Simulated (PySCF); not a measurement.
## NMR shielding calculation of C2H11OPSi2

- system: C2H11OPSi2, SMILES CCO[SiH2]P[SiH3]
- method: GIAO CAM-B3LYP/pcSseg-1 NMR shielding, non-relativistic, gas phase (PySCF 2.14.0)

The run did not end well. The geometry comes from this level: GFN2-xTB.

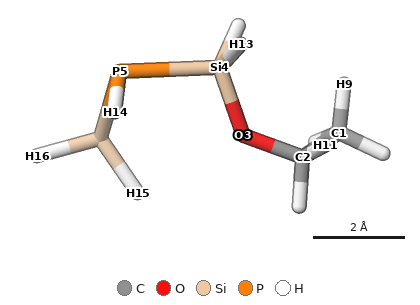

*The input geometry (stick view, seen at a tilt; atoms are numbered from 1 in the order of the input).*

Input
```
{"job": {"kind": "nmr", "xc": "CAM-B3LYP", "basis": "pcSseg-1", "pop": true, "scf": {"max_cycle": 2}}, "charge": 0, "multiplicity": 1}
C     -2.389101    -0.300183    -0.900202
C     -1.823538     0.499807     0.261643
O     -0.449302     0.279963     0.442570
Si     0.308624    -1.072449     0.906873
P      2.466708    -0.561982     1.089443
Si     2.786920     0.813377    -0.634061
H     -3.430448    -0.034358    -1.059829
H     -1.825191    -0.088424    -1.805074
H     -2.321831    -1.363921    -0.687632
H     -1.938995     1.572831     0.075427
H     -2.356390     0.244087     1.184536
H      0.179512    -2.160685    -0.066768
H     -0.196353    -1.536975     2.202825
H      2.301179     0.436988     2.023260
H      1.757427     1.838744    -0.815133
H      4.073419     1.471656    -0.396066
H      2.850361    -0.026446    -1.831722
```

The first line tells a small driver script what to run in PySCF; the rest is the geometry in Å.

Run on 1 CPU thread, shared host.

Launched with:
```bash
OMP_NUM_THREADS=1 python <driver script> task.json out
```

What the program printed
```
final grid: 128496 points
cycle   1  E = -1078.2270409258  dE =  4.415e-01  |g| = 7.006e-01  |ddm| = 3.523e+00
cycle   2  E = -1078.1749047922  dE =  5.214e-02  |g| = 9.183e-01  |ddm| = 1.172e+00
SCF not converged, last energy = -1078.1749047922
```

Outcome

| quantity | value |
| --- | --- |
| outcome | not converged |
| total energy | −1078.174905 hartree |
| HOMO | −6.45 eV |
| LUMO | 1.19 eV |
| dipole moment | 2.73 D |
| wall time | 6.4 s |
| peak memory | 0.93 GiB |

Diagnosis

Some settings of this run were drawn to be unusual or wrong. The run did not converge. At least one of its steps failed, so the values that rest on that step are not results.

Hardware used: one thread of Arm Neoverse V2. The machine was shared with other jobs.
